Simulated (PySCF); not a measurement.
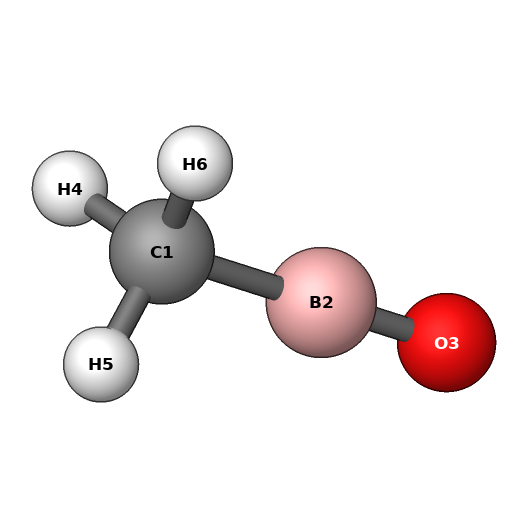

The questions are on ESP-fitted charges. Computed geometry: PBE0-D3(BJ)/def2-SVP optimisation. No frequency run is at hand to confirm it as a minimum. Method: PBE0/pcSseg-1 in acetone (IEF-PCM) (PySCF 2.14.0).

### Which atom carries the highest charge (most positive or least negative)?

B2 (0.71 e).

### And the lowest?

C1 (−0.72 e).

List the ESP-fitted charges.

```csv
atom,value (e)
C1,−0.72
B2,0.71
O3,−0.64
H4,0.22
H5,0.22
H6,0.22
```

Cost: the PBE0/pcSseg-1 NMR shielding run behind this (6 atoms in its input) took 2.8 s (wall time) on one thread of Arm Neoverse V1, with a peak memory of 0.34 GiB. The host was shared, so the time is rough.
